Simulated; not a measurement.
# Run report: AlNH₄ClOF, geometry relaxation

System: AlNH₄ClOF.
Method: RKS PBE/def2-mTZVP.

The input holds or restrains some coordinates. It belongs to a series of runs on one base structure; here: pulled along the bonds that form and break, towards end A. Figures and captions count atoms from 1; the log counts them from 0 in places.

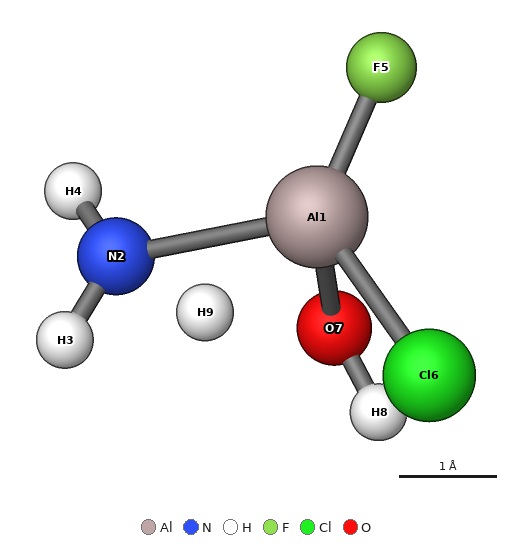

**Figure 1.** The input geometry (ball-and-stick view, seen at a tilt; atoms are numbered from 1 in the order of the input). Sticks mark near contacts. Bond lengths as drawn: Al–Cl 2.23 Å, Al–F 1.69 Å, Al–N 2.27 Å, Al–O 2.08 Å, H–N 1.06 Å and H–O 1.01 Å.

### The input
```yaml
crystal:
  periodic: [false, false, false]
  atoms:
    - { symbol: Al, position_ang: [0.0, 0.0, 0.0] }
    - { symbol: "N", position_ang: [0.0, 0.0, 2.27] }
    - { symbol: H, position_ang: [-0.877, -0.2713, 2.8] }
    - { symbol: H, position_ang: [0.877, 0.2713, 2.8] }
    - { symbol: F, position_ang: [1.4635, 0.0, -0.845] }
    - { symbol: Cl, position_ang: [-1.9312, 0.0, -1.115] }
    - { symbol: O, position_ang: [-0.6052, 1.8788, 0.6559] }
    - { symbol: H, position_ang: [-1.5353, 2.0722, 0.3129] }
    - { symbol: H, position_ang: [-0.389, 1.2078, 1.8121] }
basis:
  gaussian: { orbitals: def2-mTZVP }
hamiltonian:
  xc: pbe
relax:
  f_tol: 0.15
  max_steps: 25
  restrain:
    - { distance: [0, 6], at: 2.98, k: 30.0 }
    - { distance: [8, 1], at: 2.26, k: 30.0 }
    - { distance: [0, 1], at: 1.92, k: 30.0 }
    - { distance: [8, 6], at: 1.01, k: 30.0 }
```

Hardware: 4 threads of Arm Neoverse V2, 24 GiB of memory available, shared host.

Command:
```bash
dft run input.yaml --threads 4 --pin off --max-ram 5120MiB --backend cpu --events-out ev --progress --plain --runs-dir out
```

### Log
```
The last accepted step is kept in [file] (removed where the run ends without a failure and the disk answers)
Engine: dft, aarch64-unknown-linux-gnu
Functional definition: PBE
  parameter kappa = 0.804
  parameter beta = 0.06672455060314922
  exchange = pbe_x(kappa = kappa, mu = beta*pi^2/3)
  correlation = pbe_c(beta = beta)
1069 factors; their error is unknown
mean field evaluation 1: about -25414.9468 eV, gradient 9.4e1 eV
mean field evaluation 2: about -25318.9587 eV, gradient 2.1e2 eV
mean field evaluation 4: about -25429.2631 eV, gradient 2.3e1 eV
mean field evaluation 8: about -25430.3118 eV, gradient 3.9e-1 eV
mean field evaluation 16: about -25430.2825 eV, gradient 1.2e-3 eV
mean field -25430.28247115 eV, -934.5456435501 hartree, gradient 4.1e-5 eV, S^2 0.000000; 0 other end points of the search recorded, 0 dependent functions left out
the calculation of the forces begins
reference -25430.28251487 eV, -934.5456451570 hartree; 29, 29 occupied and 89, 89 virtual orbitals, 1069 factors
relax step   1: F+E_penalty+E_count = -25430.28247115 eV  Δ(F+E_penalty+E_count) = +0.000e0 eV  max|allowed force component| = 2.963e0 eV/Å  E_restraint = 28.21365298 eV  max|allowed force component, restraints' pulls added| = 2.847e1 eV/Å  Δτ_max = 0.0000 Å  (29 SCF iters, accepted)
  distance Al 0 - O 6 = 2.0800 Å
  distance H 8 - N 1 = 1.3490 Å
  distance Al 0 - N 1 = 2.2700 Å
  distance H 8 - O 6 = 1.3542 Å
these checks for a lower state are left out or cut short: starts, cluster_reference, orbital_swaps, neighbouring_geometries, increment
1069 factors; their error is unknown
mean field -25429.80954829 eV, -934.5282639557 hartree, gradient 1.3e-5 eV, S^2 0.000000; 0 other end points of the search recorded, 0 dependent functions left out
[... from here on the field's lines of each further geometry are left out, up to the last ...]
relax step   2: F+E_penalty+E_count = -25429.80954829 eV  Δ(F+E_penalty+E_count) = +4.729e-1 eV  max|allowed force component| = 2.567e0 eV/Å  E_restraint = 12.35770753 eV  max|allowed force component, restraints' pulls added| = 1.991e1 eV/Å  Δτ_max = 0.1993 Å  (35 SCF iters, accepted)
relax step   3: F+E_penalty+E_count = -25429.90236797 eV  Δ(F+E_penalty+E_count) = -9.282e-2 eV  max|allowed force component| = 2.254e0 eV/Å  E_restraint = 3.67609508 eV  max|allowed force component, restraints' pulls added| = 9.399e0 eV/Å  Δτ_max = 0.1948 Å  (36 SCF iters, accepted)
relax step   4: F+E_penalty+E_count = -25430.43949362 eV  Δ(F+E_penalty+E_count) = -5.371e-1 eV  max|allowed force component| = 1.872e0 eV/Å  E_restraint = 0.19163063 eV  max|allowed force component, restraints' pulls added| = 3.794e0 eV/Å  Δτ_max = 0.1947 Å  (36 SCF iters, accepted)
relax step   5: F+E_penalty+E_count = -25430.93072102 eV  Δ(F+E_penalty+E_count) = -4.912e-1 eV  max|allowed force component| = 9.360e-1 eV/Å  E_restraint = 0.04732084 eV  max|allowed force component, restraints' pulls added| = 1.034e0 eV/Å  Δτ_max = 0.1938 Å  (35 SCF iters, accepted)
relax step   6: F+E_penalty+E_count = -25431.02505209 eV  Δ(F+E_penalty+E_count) = -9.433e-2 eV  max|allowed force component| = 1.603e0 eV/Å  E_restraint = 0.04980746 eV  max|allowed force component, restraints' pulls added| = 1.715e0 eV/Å  Δτ_max = 0.1955 Å  (31 SCF iters, accepted)
relax step   7: F+E_penalty+E_count = -25431.05753102 eV  Δ(F+E_penalty+E_count) = -3.248e-2 eV  max|allowed force component| = 1.622e0 eV/Å  E_restraint = 0.05043106 eV  max|allowed force component, restraints' pulls added| = 1.622e0 eV/Å  Δτ_max = 0.1997 Å  (29 SCF iters, accepted)
relax step   8: F+E_penalty+E_count = -25431.20995200 eV  Δ(F+E_penalty+E_count) = -1.524e-1 eV  max|allowed force component| = 1.260e0 eV/Å  E_restraint = 0.04767241 eV  max|allowed force component, restraints' pulls added| = 5.290e-1 eV/Å  Δτ_max = 0.1991 Å  (30 SCF iters, accepted)
relax step   9: F+E_penalty+E_count = -25431.24453828 eV  Δ(F+E_penalty+E_count) = -3.459e-2 eV  max|allowed force component| = 1.530e0 eV/Å  E_restraint = 0.03807319 eV  max|allowed force component, restraints' pulls added| = 2.072e-1 eV/Å  Δτ_max = 0.1993 Å  (35 SCF iters, accepted)
the calculation of the forces begins
reference -25431.24767728 eV, -934.5811142213 hartree; 29, 29 occupied and 89, 89 virtual orbitals, 1069 factors
relax step  10: F+E_penalty+E_count = -25431.24763410 eV  Δ(F+E_penalty+E_count) = -3.096e-3 eV  max|allowed force component| = 1.494e0 eV/Å  E_restraint = 0.03909207 eV  max|allowed force component, restraints' pulls added| = 1.282e-1 eV/Å  Δτ_max = 0.1285 Å  (29 SCF iters, accepted)
  distance Al 0 - O 6 = 2.9625 Å
  distance H 8 - N 1 = 2.2583 Å
  distance Al 0 - N 1 = 1.8742 Å
  distance H 8 - O 6 = 0.9960 Å
1069 factors; their error is unknown
mean field evaluation 96: about -25431.2809 eV, gradient 6.5e-1 eV
```

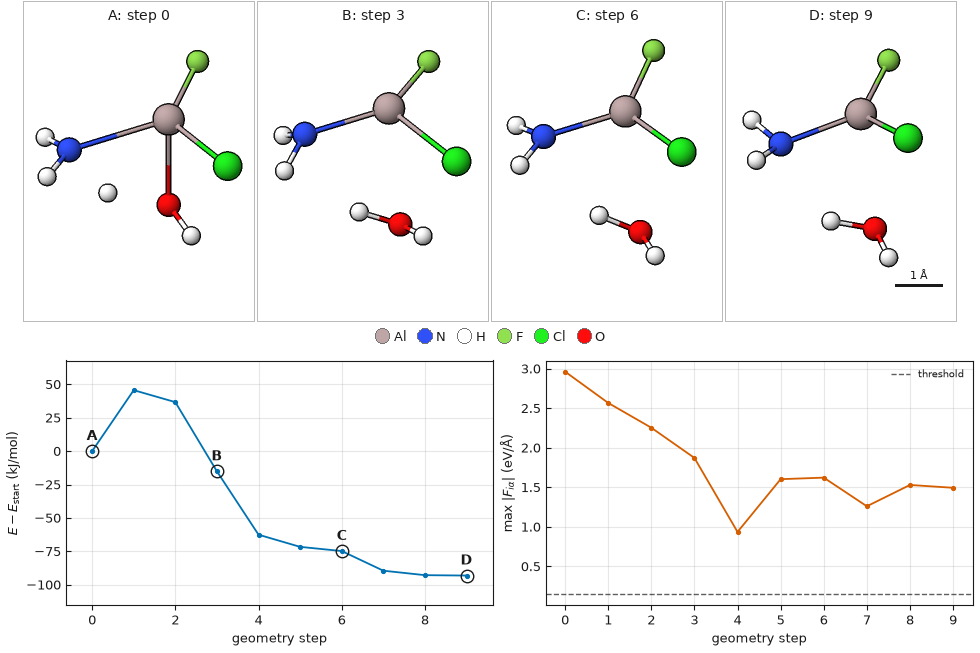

**Figure 2.** Frames of the restrained relaxation (ball-and-stick view, seen at a tilt) above the curves, on which the letters mark them (the first geometry is step 0 here and step 1 in the log).

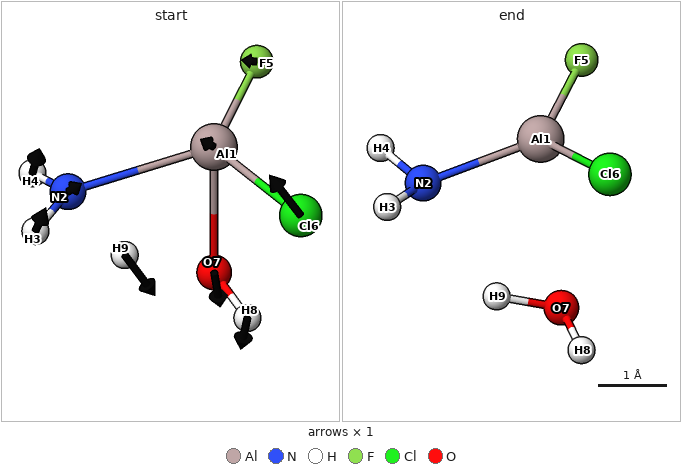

**Figure 3.** Before (left) and after (right) the restrained relaxation, at one scale (ball-and-stick view, seen at a tilt). The black arrows give the displacements, at true length. H9 moves most after the best rigid fit: 0.87 Å. By element the largest moves are H 0.87 Å, Cl 0.86 Å, O 0.72 Å, N 0.28 Å, Al 0.28 Å, F 0.24 Å. Among the contacts that change: Al1–O7 2.080 → 2.962 Å, Al1–N2 2.270 → 1.874 Å, O7–H9 1.354 → 0.996 Å, Al1–Cl6 2.230 → 2.104 Å. New bonds form: O7–H9 (1.35 → 1.00 Å). Bonds break: Al1–O7 (2.08 → 2.96 Å). Among the angles that change: H3–N2–H4 120.0° → 109.1°. After 9 geometry steps the energy has fallen by 93.1 kJ/mol. The largest force component goes from 3 to 1.5 eV/Å. (Atoms are counted from 1 in the order of the input.)

```
mean field -25431.24763410 eV, -934.5811126343 hartree, gradient 1.8e-5 eV, S^2 0.000000; 1 other end points of the search recorded, 0 dependent functions left out
the calculation of the forces begins
reference -25431.24767728 eV, -934.5811142213 hartree; 29, 29 occupied and 89, 89 virtual orbitals, 1069 factors
Total energy: -25431.24767728 eV, -934.5811142213 hartree
Atom 0 at     0.025962    -0.225440     0.147935 Å, force    -0.032450     0.497839     1.494032 eV/Å
Atom 1 at    -0.025685    -0.114546     2.018108 Å, force    -0.102765    -0.055742    -1.344144 eV/Å
Atom 2 at    -0.770188    -0.603151     2.519340 Å, force     0.040732     0.017426    -0.029901 eV/Å
Atom 3 at     0.844356    -0.202930     2.542544 Å, force     0.052109     0.014084     0.008117 eV/Å
Atom 4 at     1.488822    -0.087227    -0.631115 Å, force    -0.065298     0.023501     0.003907 eV/Å
Atom 5 at    -1.699478    -0.823970    -0.897679 Å, force    -0.002952     0.057016     0.001243 eV/Å
Atom 6 at    -0.658655     2.585563     0.784938 Å, force     0.138104    -0.764138     0.167716 eV/Å
Atom 7 at    -1.616198     2.595431     0.594999 Å, force    -0.020630     0.048017     0.020367 eV/Å
Atom 8 at    -0.586136     2.035072     1.611829 Å, force    -0.006851     0.161998    -0.321336 eV/Å
Dipole moment:    -0.281835    -0.140269     0.619325 e Å
```

### Trajectory as extended XYZ (Å, eV, eV/Å), 10 frames, from step=1 to step=10
```
9
Properties=species:S:1:pos:R:3:forces:R:3 step=1 energy=-25430.28247
Al    0.0000    0.0000    0.0000   -1.3960   2.9627   1.2747
N     0.0000    0.0000    2.2700   -0.4912   2.0168  -1.7551
H    -0.8770   -0.2713    2.8000    1.7344   0.0282  -0.2469
H     0.8770    0.2713    2.8000   -1.4010  -1.0535  -0.2039
F     1.4635    0.0000   -0.8450   -0.6051  -0.4253   0.6176
Cl   -1.9312    0.0000   -1.1150    0.7645  -1.0234   0.2265
O    -0.6052    1.8788    0.6559    0.1637  -0.9326  -0.3772
H    -1.5353    2.0722    0.3129    1.3438  -0.4567   0.6557
H    -0.3890    1.2078    1.8121   -0.1131  -1.1163  -0.1915
9
Properties=species:S:1:pos:R:3:forces:R:3 step=2 energy=-25429.80955
Al    0.0309   -0.1399    0.0525   -1.1295   2.5670   1.7252
N     0.0418   -0.1279    2.2192   -0.4970   1.1914  -1.0990
H    -0.8514   -0.2751    2.7899    1.7563  -0.0613  -0.8150
H     0.8597    0.2526    2.7912   -1.2989  -1.0882  -0.8087
F     1.4601   -0.0085   -0.8384   -0.6208  -0.4798   0.6117
Cl   -1.9128   -0.0174   -1.1064    1.1548  -0.8249   0.6439
O    -0.6390    2.0280    0.7481    1.1490  -1.5226   0.5814
H    -1.5375    2.0743    0.3173    0.5685  -0.3867   1.0448
H    -0.4491    1.3727    1.7176   -1.0824   0.6050  -1.8843
9
Properties=species:S:1:pos:R:3:forces:R:3 step=3 energy=-25429.90237
Al    0.0623   -0.2653    0.1038   -0.9562   2.2537   1.6886
N     0.0788   -0.2514    2.1774   -0.4793   0.8870  -0.2986
H    -0.8273   -0.2770    2.7717    1.7757  -0.2371  -1.3542
H     0.8424    0.2372    2.7722   -1.2845  -1.2147  -1.4197
F     1.4521   -0.0147   -0.8302   -0.6588  -0.5825   0.6742
Cl   -1.8917   -0.0270   -1.0924    1.3870  -0.7724   0.9148
O    -0.6604    2.1490    0.8117    0.6220  -0.6427  -0.0108
H    -1.5360    2.0691    0.3341    0.7165  -0.3714   1.1899
H    -0.5175    1.5389    1.6425   -1.1224   0.6801  -1.3843
9
Properties=species:S:1:pos:R:3:forces:R:3 step=4 energy=-25430.43949
Al    0.0820   -0.3572    0.1890   -0.7511   1.8718   0.7950
N     0.0987   -0.3412    2.1182   -0.2933   0.5846  -0.7303
H    -0.7675   -0.3021    2.6983    0.4701  -0.4324  -0.7953
H     0.8030    0.1820    2.6896   -0.1983  -0.6973  -0.9223
F     1.4283   -0.0588   -0.7908   -0.5140  -0.5954   0.7118
Cl   -1.8222   -0.0739   -1.0355    1.2332  -0.6811   1.0011
O    -0.6985    2.3329    0.8633   -0.5308   0.2017  -1.3506
H    -1.5267    2.0672    0.3625    0.8865   0.1887   0.8040
H    -0.5944    1.7099    1.5963   -0.3023  -0.4405   0.4865
9
Properties=species:S:1:pos:R:3:forces:R:3 step=5 energy=-25430.93072
Al    0.0721   -0.2337    0.1798    0.1161   0.4757   0.5368
N     0.0789   -0.3148    2.0516    0.0629   0.5477  -0.8987
H    -0.7598   -0.3662    2.6434    0.1572  -0.1815  -0.3956
H     0.8412    0.0823    2.6292   -0.2347  -0.4136  -0.5243
F     1.5024   -0.2160   -0.7435   -0.8858  -0.0988   0.7307
Cl   -1.7916   -0.2032   -0.9614    0.7784  -0.1717   0.6002
O    -0.7802    2.4979    0.9235   -0.4712  -0.9360  -0.6808
H    -1.5302    2.1254    0.3730    0.6147   0.5266   0.6108
H    -0.6300    1.7871    1.5953   -0.1378   0.2516   0.0208
9
Properties=species:S:1:pos:R:3:forces:R:3 step=6 energy=-25431.02505
Al    0.0883   -0.2442    0.1532    0.5488   0.4949   0.9042
N     0.0671   -0.2755    2.0178    0.2387   0.4047  -0.9032
H    -0.7613   -0.3845    2.6105    0.1504  -0.1475  -0.2803
H     0.8660    0.0275    2.6008   -0.3631  -0.3369  -0.4506
F     1.5504   -0.2865   -0.7230   -0.9502  -0.0014   0.6666
Cl   -1.7425   -0.2804   -0.9316    0.2368  -0.1466   0.1841
O    -0.7349    2.5107    0.8827   -1.5989  -1.5932  -0.2523
H    -1.6356    2.2657    0.4589    1.6029   0.6301   0.6653
H    -0.6947    1.8259    1.6215    0.1346   0.6959  -0.5339
9
Properties=species:S:1:pos:R:3:forces:R:3 step=7 energy=-25431.05753
Al    0.1011   -0.2262    0.1662    0.4046   0.2332   0.7749
N     0.0673   -0.2698    2.0297    0.2869   0.4421  -0.9821
H    -0.7517   -0.4436    2.6191    0.1326  -0.0533  -0.2866
H     0.8820   -0.0487    2.6256   -0.3716  -0.2500  -0.4344
F     1.5745   -0.3065   -0.6870   -0.9353   0.0892   0.6408
Cl   -1.7241   -0.3099   -0.9272    0.2836  -0.1420   0.2011
O    -0.7708    2.5343    0.8088   -1.2195  -1.1983   0.0351
H    -1.7460    2.4065    0.5477    1.6224   0.1764   0.4047
H    -0.6297    1.8227    1.5079   -0.2037   0.7027  -0.3537
9
Properties=species:S:1:pos:R:3:forces:R:3 step=8 energy=-25431.20995
Al    0.0666   -0.2118    0.1541    0.2144   0.3516   1.2605
N     0.0405   -0.1814    2.0201    0.0137   0.1195  -1.0921
H    -0.7506   -0.5047    2.5816    0.0795  -0.0268  -0.1932
H     0.8843   -0.1585    2.6038   -0.1731  -0.0333  -0.3035
F     1.5382   -0.2077   -0.6552   -0.4538   0.0373   0.2527
Cl   -1.7387   -0.5078   -0.9105    0.1559   0.0012   0.1175
O    -0.7292    2.5688    0.8102   -0.1289  -1.0037   0.1893
H    -1.6597    2.4418    0.5199    0.2316   0.1396   0.0307
H    -0.6487    1.9201    1.5668    0.0606   0.4147  -0.2618
9
Properties=species:S:1:pos:R:3:forces:R:3 step=9 energy=-25431.24454
Al    0.0631   -0.2432    0.1641   -0.3801   0.6531   1.4636
N    -0.0146   -0.1190    2.0325    0.1398  -0.0020  -1.5299
H    -0.7769   -0.5755    2.5305   -0.0258  -0.0732   0.0424
H     0.8579   -0.2428    2.5440    0.0323   0.0059   0.1406
F     1.5121   -0.0861   -0.6273    0.0468  -0.0405  -0.0101
Cl   -1.7171   -0.7008   -0.8656    0.0412  -0.0273  -0.0271
O    -0.6878    2.5640    0.7521    0.1377  -0.7374   0.2246
H    -1.6497    2.5424    0.5808    0.0379   0.0257   0.0044
H    -0.5842    2.0198    1.5797   -0.0298   0.1957  -0.3086
9
Properties=species:S:1:pos:R:3:forces:R:3 step=10 energy=-25431.24763
Al    0.0260   -0.2254    0.1479   -0.0324   0.4978   1.4940
N    -0.0257   -0.1145    2.0181   -0.1028  -0.0557  -1.3441
H    -0.7702   -0.6032    2.5193    0.0407   0.0174  -0.0299
H     0.8444   -0.2029    2.5425    0.0521   0.0141   0.0081
F     1.4888   -0.0872   -0.6311   -0.0653   0.0235   0.0039
Cl   -1.6995   -0.8240   -0.8977   -0.0030   0.0570   0.0012
O    -0.6587    2.5856    0.7849    0.1381  -0.7641   0.1677
H    -1.6162    2.5954    0.5950   -0.0206   0.0480   0.0204
H    -0.5861    2.0351    1.6118   -0.0069   0.1620  -0.3213
```

### Key numbers

```csv
quantity,value
outcome,converged under the restraints of the input
total energy,−25431.2477 eV
mean-field energy,−25431.2477 eV
"largest force (length of the vector) at the end, held atoms and coordinates included",1.575 eV/Å
wall time,16 s (CPU time 59 s)
peak memory,0.19 GiB
```
